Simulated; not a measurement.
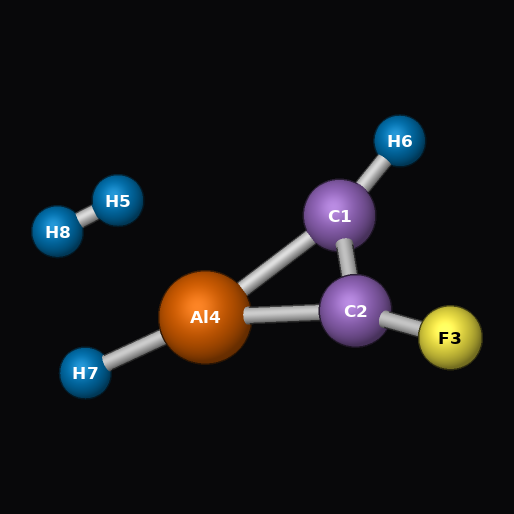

The questions are on Mulliken charges. The computed structure is the end point of a PBE-D4/def2-SVP optimisation. No frequency run is at hand to confirm it as a minimum. Properties computed with RKS PBE-D4/def2-SVP.

Q: Which atom carries the highest charge (most positive or least negative)?

A: Al4 (0.32 e).

Q: And the lowest?

A: C1 (−0.19 e).

Give the Mulliken charges atom by atom.

```csv
atom,value (e)
C1,−0.19
C2,0.03
F3,−0.15
Al4,0.32
H5,0.06
H6,0.02
H7,−0.11
H8,0.02
```

Mulliken values depend strongly on the basis set and can even reverse the polarity of a bond.

Time and hardware: the run behind this (8 atoms in its input) took 33 s of wall time on 2 threads of Arm Neoverse V1. The host was shared, and the program was a development build.
